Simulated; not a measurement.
**In3GaP4 (In on 75 % of the Ga sites, one arrangement): spectral function in the small cell's zone**

Aim: the bands of In3GaP4 (In on 75 % of the Ga sites, one arrangement) unfolded onto the small cell's zone, to see what the second element does to them. Spin–orbit coupling is left out of the bands unless a step names it.

Method: DFT, LDA, plane-wave PAW, scalar-relativistic; PAW set soft_1.

The structure was built from a prototype and need not be the compound's stable phase.

## Step 1: Starting point

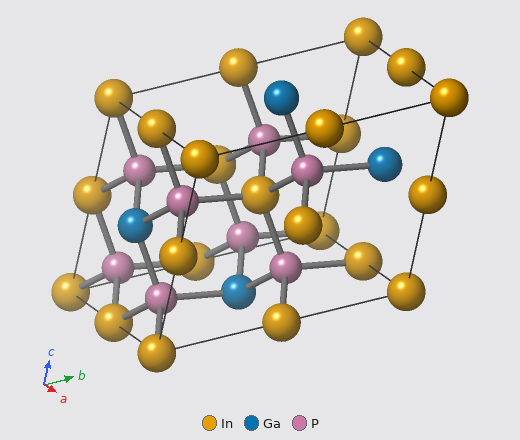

The starting structure, seen slightly off an axis (indium orange, gallium blue, phosphorus pink). Bonds to atoms that aren't drawn are left out. Some periodic images of atoms are drawn too.

As a file:

```cif
data_structure
_symmetry_space_group_name_H-M 'P 1'
_symmetry_Int_Tables_number 1
_cell_length_a 8.1522
_cell_length_b 8.1522
_cell_length_c 8.1522
_cell_angle_alpha 60.000
_cell_angle_beta 60.000
_cell_angle_gamma 60.000
_cell_volume 383.10
loop_
_atom_site_label
_atom_site_type_symbol
_atom_site_fract_x
_atom_site_fract_y
_atom_site_fract_z
_atom_site_occupancy
In1 In 0.00000 0.00000 0.00000 1
In2 In 0.00000 0.00000 0.50000 1
In3 In 0.00000 0.50000 0.00000 1
In4 In 0.00000 0.50000 0.50000 1
In5 In 0.50000 0.00000 0.00000 1
Ga6 Ga 0.50000 0.00000 0.50000 1
Ga7 Ga 0.50000 0.50000 0.00000 1
In8 In 0.50000 0.50000 0.50000 1
P9 P 0.12500 0.12500 0.12500 1
P10 P 0.12500 0.12500 0.62500 1
P11 P 0.12500 0.62500 0.12500 1
P12 P 0.12500 0.62500 0.62500 1
P13 P 0.62500 0.12500 0.12500 1
P14 P 0.62500 0.12500 0.62500 1
P15 P 0.62500 0.62500 0.12500 1
P16 P 0.62500 0.62500 0.62500 1
```

## Step 2: Relaxation

Atoms near a foreign or missing neighbour move off the ideal sites, so they are relaxed first.

The input, input.yaml:

```yaml
crystal:
  lattice:
    - [0.0, 5.7645, 5.7645]
    - [5.7645, 0.0, 5.7645]
    - [5.7645, 5.7645, 0.0]
  atoms:
    - { symbol: In, position: [0.0, 0.0, 0.0] }
    - { symbol: In, position: [0.0, 0.0, 0.5] }
    - { symbol: In, position: [0.0, 0.5, 0.0] }
    - { symbol: In, position: [0.0, 0.5, 0.5] }
    - { symbol: In, position: [0.5, 0.0, 0.0] }
    - { symbol: Ga, position: [0.5, 0.0, 0.5] }
    - { symbol: Ga, position: [0.5, 0.5, 0.0] }
    - { symbol: In, position: [0.5, 0.5, 0.5] }
    - { symbol: P, position: [0.125, 0.125, 0.125] }
    - { symbol: P, position: [0.125, 0.125, 0.625] }
    - { symbol: P, position: [0.125, 0.625, 0.125] }
    - { symbol: P, position: [0.125, 0.625, 0.625] }
    - { symbol: P, position: [0.625, 0.125, 0.125] }
    - { symbol: P, position: [0.625, 0.125, 0.625] }
    - { symbol: P, position: [0.625, 0.625, 0.125] }
    - { symbol: P, position: [0.625, 0.625, 0.625] }
kpoints:
  mp_grid: { grid: [4, 4, 4] }
scf:
  occupations: { method: fermi_dirac, width: 0.02 }
  n_extra_bands: 18
hamiltonian:
  xc: lda
  pseudopotentials: { kind: paw, paw: { folder: soft_1 }, xc_functional: pbe }
output:
  forces: true
relax:
  f_tol: 0.03
  max_steps: 40
```

Command:

```
$ dft run input.yaml --threads 4 --pin off --max-ram 11264MiB --backend cpu --events-out ev --progress --plain --runs-dir out
```

Numbers of over 12 decimals in the logs are rounded to 6 here.

The program printed:

```text
scf.n_extra_bands = 18 over 72 filled bands (N_el = 144.0): the run solves 90 bands
Engine: dft, aarch64-unknown-linux-gnu
Pseudopotentials: kind: paw
Pseudopotential: In, paw, valence charge 13, recommended cutoff 420 eV (normal), soft_1/In.paw
Pseudopotential: Ga, paw, valence charge 13, recommended cutoff 420 eV (normal), soft_1/Ga.paw
Pseudopotential: P, paw, valence charge 5, recommended cutoff 420 eV (normal), soft_1/P.paw
Functional definition: SPW92
  exchange = slater_x
  correlation = pw_c
Crystal: 16 atoms, lattice volume = 383.102 Å³
Basis set: ecut = 420 eV, 7583 PW (Γ)
Bands: 90, of which v1, the nominal top of the filled ones, is band 72 counted from 1 (71 counted from 0)
Symmetry: 8 space group operations
Space group: Amm2 (ITA 38), of the structure as read, at distance tolerance 7.3e-5 Å
k-points: 18 of 64 (time reversal used)
Non-local potential: In, projectors of the file, l = 0: 2, l = 1: 2, l = 2: 2, l = 3: 1
Non-local potential: Ga, projectors of the file, l = 0: 2, l = 1: 2, l = 2: 3, l = 3: 1
Non-local potential: P, projectors of the file, l = 0: 2, l = 1: 2, l = 2: 1
PAW form: soft (Blöchl's): semilocal exchange-correlation on the pseudo side does not see the compensation charge
PAW frozen core: In, regenerated for the run's functional, and the local potential with it (the file was generated under x = pbe(κ = 0.804, μ = 0.219515), c = pbe(β = 0.066725))
PAW frozen core: Ga, regenerated for the run's functional, and the local potential with it (the file was generated under x = pbe(κ = 0.804, μ = 0.219515), c = pbe(β = 0.066725))
PAW frozen core: P, regenerated for the run's functional, and the local potential with it (the file was generated under x = pbe(κ = 0.804, μ = 0.219515), c = pbe(β = 0.066725))
PAW one-centre angular grid: In, 590 points (default); XC on 64 Gauss nodes
PAW one-centre angular grid: Ga, 590 points (default); XC on 64 Gauss nodes
PAW one-centre angular grid: P, 110 points (default); XC on 64 Gauss nodes
Initial density: superposition of atomic densities (chi_scale 0.1, normalization cell, long waves kept (reshape's long-wave potential 0.01 eV rms))
Initial wavefunctions: pseudopotential atomic-orbital guess
Functional: x = slater, c = lda
SCF iter   1: F=—  HF=-45970.234524 eV  |F-HF|=—  |Δ(HF+E_count)|=         —  Δρ=3.50e-2  dr2=6.04e0  ethr=3.10e-3  ⟨swp⟩=8.2  Hψ=7648  notcnv=0  defer=21
preconditioner: auto → Resta (q_TF=auto, 2.318 Å⁻¹)  ε∞=3.9  [insulator: Δε(μ)=0.842 eV  Ē_g=13.311 eV  σ=0.020 eV  W_gap=1.00  n_scr=64 (ndim 8)  ℏωp=22.8 eV  f_vac=0.000  D(μ)=0.00/eV (n_scr^D=0)  ε∞_Penn≈3.9]
SCF iter   2: F=—  HF=-45968.648671 eV  |F-HF|=—  |Δ(HF+E_count)|=    1.59e0  Δρ=1.87e-2  dr2=1.24e0  ethr=3.10e-3  ⟨swp⟩=2.3  Hψ=2384  notcnv=0  defer=209
SCF iter   3: F=—  HF=-45968.379384 eV  |F-HF|=—  |Δ(HF+E_count)|=   2.69e-1  Δρ=4.58e-3  dr2=9.45e-2  ethr=8.59e-4  ⟨swp⟩=3.2  Hψ=2910  notcnv=0  defer=209
SCF iter   4: F=—  HF=-45968.349322 eV  |F-HF|=—  |Δ(HF+E_count)|=   3.01e-2  Δρ=2.11e-3  dr2=1.79e-2  ethr=6.56e-5  ⟨swp⟩=3.1  Hψ=2926  notcnv=0  defer=207
SCF iter   5: F=—  HF=-45968.340037 eV  |F-HF|=—  |Δ(HF+E_count)|=   9.29e-3  Δρ=7.05e-4  dr2=2.26e-3  ethr=1.24e-5  ⟨swp⟩=2.1  Hψ=3034  notcnv=0  defer=207
SCF iter   6: F=—  HF=-45968.340717 eV  |F-HF|=—  |Δ(HF+E_count)|=   6.80e-4  Δρ=2.56e-4  dr2=2.20e-4  ethr=1.57e-6  ⟨swp⟩=3.0  Hψ=2777  notcnv=0  defer=207
SCF iter   7: F=-45968.340774 eV  HF=-45968.340774 eV  |F-HF|=7.37e-7  |Δ(HF+E_count)|=   5.70e-5  Δρ=3.21e-5  dr2=4.92e-6  ethr=1.56e-8  ⟨swp⟩=4.0  Hψ=6326  notcnv=0
SCF 1 converged in 7 iterations: F = -45968.340774 eV  dr2 = 4.92e-6
  greatest PAW one-centre occupation: 0.995 electrons in one spin orbital (limit 2), on the Ga atom at site 6 (counted from 0), in its partial waves of l = 2
relax step   1: F+E_penalty+E_count = -45968.34077361 eV  Δ(F+E_penalty+E_count) = +0.000e0 eV  max|allowed force component| = 1.278e0 eV/Å  Δτ_max = 0.0000 Å  (7 SCF iters, dr2 threshold 2.25e-5 eV, accepted)
Initial density: handed on by an earlier stage of this run
Initial wavefunctions: those handed on with the density
iter 1 solved again at ethr=6.29e-5 eV; its pass at ethr=3.10e-3 eV (dr2=9.05e-2 eV) is discarded
SCF iter   1: F=—  HF=-45968.744689 eV  |F-HF|=—  |Δ(HF+E_count)|=         —  Δρ=4.27e-3  dr2=9.59e-2  ethr=6.29e-5  ⟨swp⟩=2.0  Hψ=5843  notcnv=0  defer=191
preconditioner: auto → Resta (q_TF=auto, 2.318 Å⁻¹)  ε∞=3.8  [insulator: Δε(μ)=0.459 eV  Ē_g=13.500 eV  σ=0.020 eV  W_gap=1.00  n_scr=64 (ndim 8)  ℏωp=22.8 eV  f_vac=0.009  D(μ)=0.00/eV (n_scr^D=0)  ε∞_Penn≈3.8]
SCF iter   2: F=—  HF=-45968.727082 eV  |F-HF|=—  |Δ(HF+E_count)|=   1.76e-2  Δρ=2.27e-3  dr2=1.83e-2  ethr=6.29e-5  ⟨swp⟩=3.1  Hψ=2056  notcnv=0  defer=191
SCF iter   3: F=—  HF=-45968.723855 eV  |F-HF|=—  |Δ(HF+E_count)|=   3.23e-3  Δρ=4.90e-4  dr2=9.82e-4  ethr=1.27e-5  ⟨swp⟩=2.4  Hψ=2029  notcnv=0  defer=191
SCF iter   4: F=-45968.723745 eV  HF=-45968.723772 eV  |F-HF|=2.73e-5  |Δ(HF+E_count)|=   8.33e-5  Δρ=9.35e-5  dr2=4.81e-5  ethr=6.94e-8  ⟨swp⟩=3.9  Hψ=6679  notcnv=0
SCF 2 converged in 4 iterations: F = -45968.723745 eV  dr2 = 4.81e-5
relax step   2: F+E_penalty+E_count = -45968.72374479 eV  Δ(F+E_penalty+E_count) = -3.830e-1 eV  max|allowed force component| = 2.234e-1 eV/Å  Δτ_max = 0.1349 Å  (4 SCF iters, dr2 threshold 1.00e-4 eV, accepted)
SCF iter   1: F=—  HF=-45968.734720 eV  |F-HF|=—  |Δ(HF+E_count)|=         —  Δρ=8.22e-4  dr2=2.50e-3  ethr=1.53e-5  ⟨swp⟩=4.5  Hψ=4124  notcnv=0  defer=191
preconditioner: auto → Resta (q_TF=auto, 2.318 Å⁻¹)  ε∞=3.8  [insulator: Δε(μ)=0.442 eV  Ē_g=13.502 eV  σ=0.020 eV  W_gap=1.00  n_scr=64 (ndim 8)  ℏωp=22.8 eV  f_vac=0.008  D(μ)=0.00/eV (n_scr^D=0)  ε∞_Penn≈3.8]
SCF iter   2: F=—  HF=-45968.734113 eV  |F-HF|=—  |Δ(HF+E_count)|=   6.07e-4  Δρ=4.50e-4  dr2=7.50e-4  ethr=1.74e-6  ⟨swp⟩=1.9  Hψ=2011  notcnv=0  defer=191
SCF iter   3: F=—  HF=-45968.733871 eV  |F-HF|=—  |Δ(HF+E_count)|=   2.42e-4  Δρ=4.46e-5  dr2=1.83e-5  ethr=5.21e-7  ⟨swp⟩=2.1  Hψ=1994  notcnv=0  defer=191
SCF iter   4: F=-45968.733865 eV  HF=-45968.733866 eV  |F-HF|=6.90e-7  |Δ(HF+E_count)|=   5.52e-6  Δρ=1.77e-5  dr2=1.94e-6  ethr=2.17e-9  ⟨swp⟩=6.0  Hψ=6244  notcnv=0
SCF 3 converged in 4 iterations: F = -45968.733865 eV  dr2 = 1.94e-6
relax step   3: F+E_penalty+E_count = -45968.73386516 eV  Δ(F+E_penalty+E_count) = -1.012e-2 eV  max|allowed force component| = 4.353e-2 eV/Å  Δτ_max = 0.0186 Å  (4 SCF iters, dr2 threshold 3.12e-6 eV, accepted)
SCF iter   1: F=—  HF=-45968.734363 eV  |F-HF|=—  |Δ(HF+E_count)|=         —  Δρ=1.33e-4  dr2=4.79e-5  ethr=4.00e-7  ⟨swp⟩=3.1  Hψ=3973  notcnv=0  defer=191
preconditioner: auto → Resta (q_TF=auto, 2.318 Å⁻¹)  ε∞=3.8  [insulator: Δε(μ)=0.451 eV  Ē_g=13.503 eV  σ=0.020 eV  W_gap=1.00  n_scr=64 (ndim 8)  ℏωp=22.8 eV  f_vac=0.008  D(μ)=0.00/eV (n_scr^D=0)  ε∞_Penn≈3.8]
SCF iter   2: F=—  HF=-45968.734303 eV  |F-HF|=—  |Δ(HF+E_count)|=   6.09e-5  Δρ=6.50e-5  dr2=1.19e-5  ethr=3.32e-8  ⟨swp⟩=2.4  Hψ=2648  notcnv=0  defer=191
SCF iter   3: F=—  HF=-45968.734299 eV  |F-HF|=—  |Δ(HF+E_count)|=   3.29e-6  Δρ=1.01e-5  dr2=4.95e-7  ethr=8.27e-9  ⟨swp⟩=2.1  Hψ=2639  notcnv=0  defer=191
SCF iter   4: F=-45968.734299 eV  HF=-45968.734299 eV  |F-HF|=2.77e-8  |Δ(HF+E_count)|=   1.06e-7  Δρ=2.40e-6  dr2=4.62e-8  ethr=6.94e-11  ⟨swp⟩=6.0  Hψ=5720  notcnv=0
SCF 4 converged in 4 iterations: F = -45968.734299 eV  dr2 = 4.62e-8
relax step   4: F+E_penalty+E_count = -45968.73429914 eV  Δ(F+E_penalty+E_count) = -4.340e-4 eV  max|allowed force component| = 1.380e-2 eV/Å  Δτ_max = 0.0026 Å  (4 SCF iters, accepted)
SCF converged after 4 iterations
Free energy (F): -45968.734299 eV
Harris-Foulkes:  -45968.734299 eV  (|F-HF|=2.77e-8)
Internal energy: -45968.734299 eV  (E = F + TS)
E sigma→0 (E₀):  -45968.734299 eV
Entropy (-TS):   -0.000000 eV (-0.000 meV/atom)
Fermi energy:    7.055276 eV
--- Per-component energies (eV) ---
  E_band       = -468.254984
  E_kinetic    = 2092.800534
  E_local      = -11425.480473  (includes V_loc(G=0)·N_el)
  E_nonlocal   = 2067.902247
  E_hartree    = 5252.161734
  E_xc         = -1553.395970
  E_vxc        = -1143.579834  (∫ρ·V_xc dr)
  E_paw        = -32485.070684  (= ΣΔE_a)
  E_vpaw       = -2564.223389  (= ΣTr[D̂ρ^β])
  E_aug_tail   = 0.000096  (compensation charges beyond the density's cutoff)
  E_ewald      = -9923.754766
  E_core_change = 6.102983  (= ΣΔE_core)
  E_smearing   = -0.000000  (= −TS)
  E_closure    = -0.000000  (closes the sum)
  Σ components = -45968.734299   (vs F -45968.734299, Δ=0.00e0)
--- Forces (eV/Å), atoms counted from 1 ---
  atom   1  In     0.00535049    -0.00261501    -0.00261501
  atom   2  In    -0.00266143    -0.00000000    -0.00000000
  atom   3  In    -0.00266143    -0.00000000    -0.00000000
  atom   4  In     0.00535049    -0.00261501    -0.00261501
  atom   5  In     0.00535049     0.00261501     0.00261501
  atom   6  Ga     0.01379121    -0.00000000     0.00000000
  atom   7  Ga     0.01379121    -0.00000000     0.00000000
  atom   8  In     0.00535049     0.00261501     0.00261501
  atom   9  P     -0.00008291     0.00000000     0.00000000
  atom  10  P     -0.00694203     0.00437998     0.00437998
  atom  11  P     -0.00694203     0.00437998     0.00437998
  atom  12  P     -0.00008291     0.00000000     0.00000000
  atom  13  P     -0.00790144     0.00000000    -0.00000000
  atom  14  P     -0.00694203    -0.00437998    -0.00437998
  atom  15  P     -0.00694203    -0.00437998    -0.00437998
  atom  16  P     -0.00790144     0.00000000    -0.00000000
  max |Σ_I F_I| component: 7.53e-5 eV/Å
--- Relaxed structure (4 steps of the walk, 4 accepted, 0 SCFs on fresh bases) ---
  F+E_penalty+E_count = -45968.73429914 eV   max|allowed force component| = 1.380e-2 eV/Å
  atoms:
    - { symbol: In, position: [-0.000384268, -0.000171165, -0.000171165] }
    - { symbol: In, position: [-0.000743168, 0.000743168, 0.500743] }
    - { symbol: In, position: [-0.000743168, 0.500743, 0.000743168] }
    - { symbol: In, position: [-0.000384268, 0.499829, 0.499829] }
    - { symbol: In, position: [0.500727, -0.000171165, -0.000171165] }
    - { symbol: Ga, position: [0.499906, 9.439259612453732e-5, 0.500094] }
    - { symbol: Ga, position: [0.499906, 0.500094, 9.439259612453732e-5] }
    - { symbol: In, position: [0.500727, 0.499829, 0.499829] }
    - { symbol: P, position: [0.124772, 0.125228, 0.125228] }
    - { symbol: P, position: [0.141088, 0.119686, 0.619686] }
    - { symbol: P, position: [0.141088, 0.619686, 0.119686] }
    - { symbol: P, position: [0.124772, 0.625228, 0.625228] }
    - { symbol: P, position: [0.615095, 0.134905, 0.134905] }
    - { symbol: P, position: [0.619540, 0.119686, 0.619686] }
    - { symbol: P, position: [0.619540, 0.619686, 0.119686] }
    - { symbol: P, position: [0.615095, 0.634905, 0.634905] }
```

Wall time 39 s (4 threads of Arm Neoverse V1, shared host); peak memory 1.1 GiB.

Relaxation path:

```csv
step,energy less that of the first step (eV),largest force component (eV/Å)
1,0.0000,1.2783
2,-0.3830,0.2234
3,-0.3931,0.0435
4,-0.3935,0.0138
```

Forces are held to the 8 operations that the run works with; a distortion that breaks them can't arise in this run.

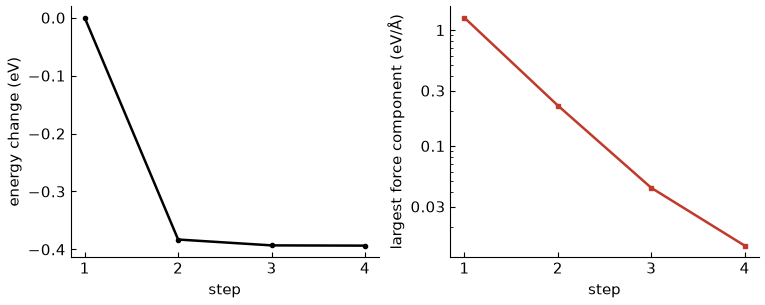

Energy and largest force along the relaxation.

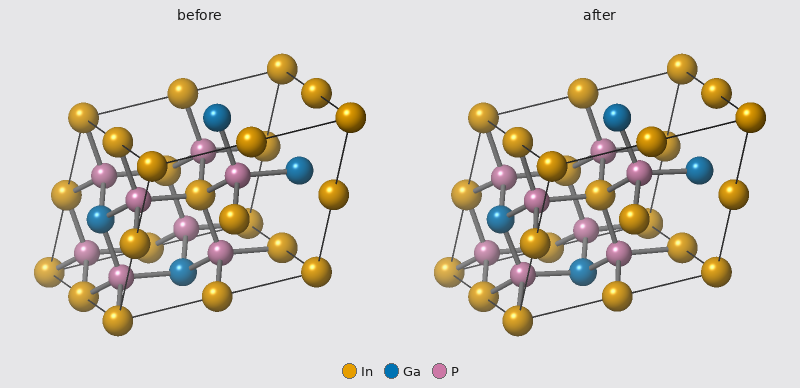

Before and after, at one scale. Bonds to atoms that aren't drawn are left out.

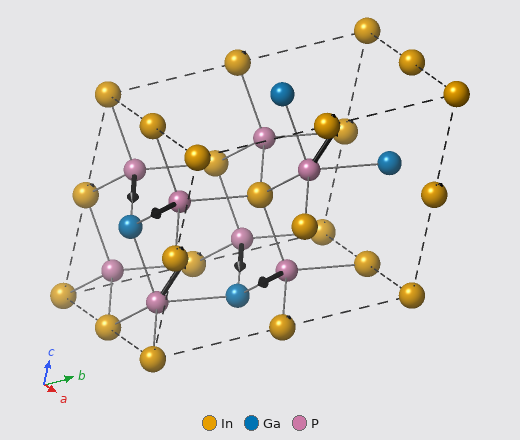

Displacements in the relaxation, exaggerated; the longest in the cell stands for 0.11 Å. Bonds to atoms that aren't drawn are left out. Some periodic images of atoms are drawn too.

The atoms that moved most (Å):

```csv
atom,dx,dy,dz,length
P13,0.114,0.000,0.000,0.114
P16,0.114,0.000,0.000,0.114
P14,-0.061,-0.062,-0.062,0.107
P15,-0.061,-0.062,-0.062,0.107
P10,-0.061,0.062,0.062,0.107
P11,-0.061,0.062,0.062,0.107
In2,0.009,0.000,0.000,0.009
In3,0.009,0.000,0.000,0.009
```

This step gave:

```
free energy         : -45968.7343 eV
Fermi energy        : 7.055 eV
gap by band count   : 0.4498 eV
symmetry operations : 8
```

The relaxation ends 25 meV an atom lower, with a largest force component of 0.014 eV/Å.

(Continued in part 2 of 3.)

[Logs are printed without paths, hosts, clocks, repeated set-up lines and the standing remarks that a program may print on its own settings, such as how far it seeks lower states.]

[Hosts, paths, dates, database ids (printed as entryN), source tags and the programs' standing remarks are cut or masked in the printed files.]

[Maps of the electrostatic potential energy from the program leave out the sawtooth potential of an applied field or a dipole correction, so their vacuum need not be flat; work functions include it.]
